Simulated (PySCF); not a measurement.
# H2: a changed input and its effect

System: H2.
Method of run 1: RKS PBE0-D4/def2-TZVPP, density fitting (PySCF 2.14.0).

The geometry comes from this level: PBE0-D4/def2-TZVP. Text and figures count atoms from 1; the logs count them from 0 in places.

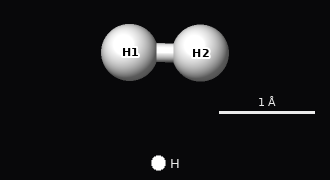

**Figure 1.** The structure as given in the input (ball-and-stick view, seen at a tilt; atoms are numbered from 1 in the order of the input).

The input, run 1:
```python
import json, numpy as np
from pyscf import gto, scf, dft, mp, cc
EV, BOHR = 27.211386245988, 0.529177210903
mol = gto.M(atom="""
H 0.664728 -0.797637 -1.960373
H 0.608655 -1.413363 -1.543167
""", basis="def2-tzvpp", charge=0, spin=0, max_memory=7225, verbose=0)
def mean_field(mol, dm=None):
    mf = dft.RKS(mol, xc="pbe0").density_fit()
    mf.conv_tol = 1e-9; mf.grids.level = 4
    mf.kernel(dm0=dm)
    if not mf.converged: mf = mf.newton().run(mf.mo_coeff, mf.mo_occ)
    assert mf.converged
    return mf
def d4(mol):
    from pyscf.dispersion.dftd4 import DFTD4Dispersion
    real = gto.M(atom=[(mol.atom_pure_symbol(i), mol.atom_coord(i)) for i in range(2)], unit='B', charge=mol.charge, spin=None, basis='def2-svp', verbose=0)
    r = DFTD4Dispersion(real, xc="pbe0", atm=True).get_dispersion(grad=True); return r["energy"], r["gradient"]
def energy_and_gradient(mol, dm=None):
    mf = mean_field(mol, dm); e, g = d4(mol)
    return mf, (mf.e_tot + e) * EV, (mf.nuc_grad_method().kernel()[:2] + g) * EV / BOHR
out = {}
mf = mean_field(mol); e = d4(mol)[0]
out.update(energy=(mf.e_tot + e) * EV, converged=True, dispersion=e * EV)
out['s2'] = mf.spin_square()[0]; out['nelec'] = mol.nelec
print(f"Total energy {out['energy']:.6f} eV, <S^2> {out['s2']:.4f}")
json.dump(out, open("out.json", "w"), default=float)
```

Command:
```bash
OMP_NUM_THREADS=4 python run.py
```

Hardware: 4 threads of Oxide Virtual Turin-like, 27 GiB of memory available, shared host.

Output (run 1):
```
Total energy -31.798208 eV, <S^2> 0.0000
```

For run 2 the input was changed thus:
```diff
-    mf = dft.RKS(mol, xc="pbe0").density_fit()
+    mf = dft.RKS(mol, xc="pbe").density_fit()
-    r = DFTD4Dispersion(real, xc="pbe0", atm=True).get_dispersion(grad=True); return r["energy"], r["gradient"]
+    r = DFTD4Dispersion(real, xc="pbe", atm=True).get_dispersion(grad=True); return r["energy"], r["gradient"]
```

Predict how the results change.

The total energies belong to different models, so their difference says nothing on which is more stable or more accurate. The functional changes from PBE0 to PBE.

Output (run 2):
```
Total energy -31.737570 eV, <S^2> 0.0000
```

The two runs side by side:

| quantity | run 1 | run 2 |
| --- | --- | --- |
| outcome | converged | converged |
| total energy (hartree) | −1.168563 | −1.166334 |
| basis functions | 28 | 28 |
| wall time (shared host) | 0.8 s | 0.9 s |
